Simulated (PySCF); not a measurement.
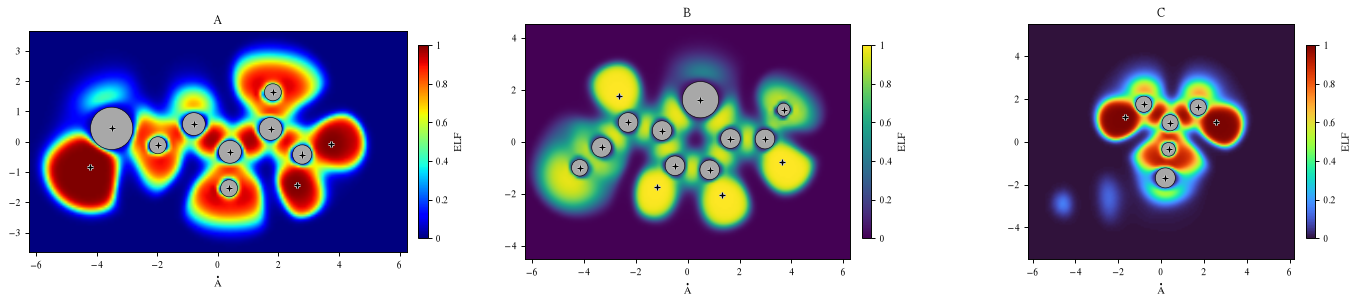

The electron localisation function of 3 systems, each on a plane through atoms (crosses mark nuclei in the plane; grey discs cover the cores).

These are results of PBE0/pcSseg-1, SCF density, gas phase, non-relativistic (PySCF), not measurements.

System 1: C₈H₁₄BN, the plane of atoms C9, C8 and C10. Geometry: GFN2-xTB.

```xyz
24

C     3.8988   -1.6928   -0.1816
C     2.8775   -0.8369    0.3906
C     2.0407   -0.1328    0.8824
C     1.0104    0.7199    1.4404
B     0.0135    1.1833    0.2598
C     0.3813    2.4442   -0.6413
N    -1.1089    0.4793    0.0484
C    -2.1061   -0.2332   -0.1716
C    -3.4381    0.0450    0.4663
C    -2.0494   -1.4186   -1.0931
H     4.0525   -1.4436   -1.2323
H     4.8424   -1.5647    0.3502
H     3.5943   -2.7376   -0.1092
H     0.4846    0.1633    2.2203
H     1.4901    1.5825    1.9090
H    -0.2997    2.5822   -1.4775
H     0.3659    3.3582   -0.0497
H     1.3881    2.3441   -1.0413
H    -4.2003    0.1675   -0.3013
H    -3.7302   -0.7942    1.0960
H    -3.3898    0.9457    1.0719
H    -2.3698   -2.3160   -0.5665
H    -2.7221   -1.2650   -1.9356
H    -1.0375   -1.5602   -1.4624
```

System 2: C₇H₆FNSi (SMILES N#C/C=C1C=C/C(=C/F)[SiH2]\1), the plane of atoms C3, C4 and C5. Geometry: GFN2-xTB.

```json
{"atom": "N", "x (Å)": "4.2530", "y (Å)": "-0.3492", "z (Å)": "0.9335"}
{"atom": "C", "x (Å)": "3.3771", "y (Å)": "-0.1600", "z (Å)": "0.2139"}
{"atom": "C", "x (Å)": "2.3107", "y (Å)": "0.0699", "z (Å)": "-0.6676"}
{"atom": "C", "x (Å)": "1.0164", "y (Å)": "0.0301", "z (Å)": "-0.2908"}
{"atom": "C", "x (Å)": "0.5862", "y (Å)": "-0.2514", "z (Å)": "1.0582"}
{"atom": "C", "x (Å)": "-0.7412", "y (Å)": "-0.2579", "z (Å)": "1.2849"}
{"atom": "C", "x (Å)": "-1.5995", "y (Å)": "0.0191", "z (Å)": "0.1550"}
{"atom": "C", "x (Å)": "-2.9253", "y (Å)": "0.0433", "z (Å)": "0.2473"}
{"atom": "F", "x (Å)": "-3.6982", "y (Å)": "0.3044", "z (Å)": "-0.8208"}
{"atom": "Si", "x (Å)": "-0.5176", "y (Å)": "0.3199", "z (Å)": "-1.3712"}
{"atom": "H", "x (Å)": "2.5891", "y (Å)": "0.2858", "z (Å)": "-1.6905"}
{"atom": "H", "x (Å)": "1.3151", "y (Å)": "-0.4454", "z (Å)": "1.8309"}
{"atom": "H", "x (Å)": "-1.1689", "y (Å)": "-0.4566", "z (Å)": "2.2559"}
{"atom": "H", "x (Å)": "-3.5181", "y (Å)": "-0.1322", "z (Å)": "1.1361"}
{"atom": "H", "x (Å)": "-0.6032", "y (Å)": "1.6880", "z (Å)": "-1.8794"}
{"atom": "H", "x (Å)": "-0.6832", "y (Å)": "-0.6988", "z (Å)": "-2.4067"}
```

System 3: C₃H₇NO₃Si, the plane of atoms C2, C4 and C6. Geometry: GFN2-xTB.

```yaml
atoms:
  - { symbol: N, position_ang: [-2.9903, -0.4384, 1.3254] }
  - { symbol: C, position_ang: [-2.1340, 0.0361, 0.4092] }
  - { symbol: O, position_ang: [-2.4362, 0.6652, -0.5810] }
  - { symbol: C, position_ang: [-0.6753, -0.3172, 0.7631] }
  - { symbol: O, position_ang: [-0.4155, -0.9448, 1.7575] }
  - { symbol: C, position_ang: [0.3163, 0.1988, -0.2439] }
  - { symbol: O, position_ang: [1.6153, -0.1272, 0.0935] }
  - { symbol: Si, position_ang: [2.9999, 0.2148, -0.6816] }
  - { symbol: H, position_ang: [-3.9811, -0.2891, 1.2349] }
  - { symbol: H, position_ang: [-2.6193, -0.9503, 2.1115] }
  - { symbol: H, position_ang: [0.1747, 1.2869, -0.3157] }
  - { symbol: H, position_ang: [0.0339, -0.2143, -1.2230] }
  - { symbol: H, position_ang: [3.1810, 1.6643, -0.8063] }
  - { symbol: H, position_ang: [2.9922, -0.3521, -2.0340] }
  - { symbol: H, position_ang: [3.9338, -0.4249, 0.2261] }
```

Which map belongs to which system?

Answer. Panel A is system 3, C₃H₇NO₃Si: the plane holds N, C, O, Si and H. C–O (1.20 Å): the ELF peaks at about 0.85 between the atoms (a short, multiple covalent bond). Panel B is system 2, C₇H₆FNSi: the plane holds N, C, F, Si and H. C–N (1.15 Å): the ELF peaks at about 0.85 between the atoms; a multiple bond. Panel C is system 1, C₈H₁₄BN: the plane holds B, N, C and H. C–N (1.25 Å): the ELF peaks at about 0.90 between the atoms; a short, multiple covalent bond.

Run times: 3 timed runs behind this (PBE0/pcSseg-1 NMR shielding; inputs of 15 to 24 atoms) took 61 s to 2.1 min of wall time each, on one thread of Arm Neoverse N1. The hosts were shared with other jobs, which can slow a run.
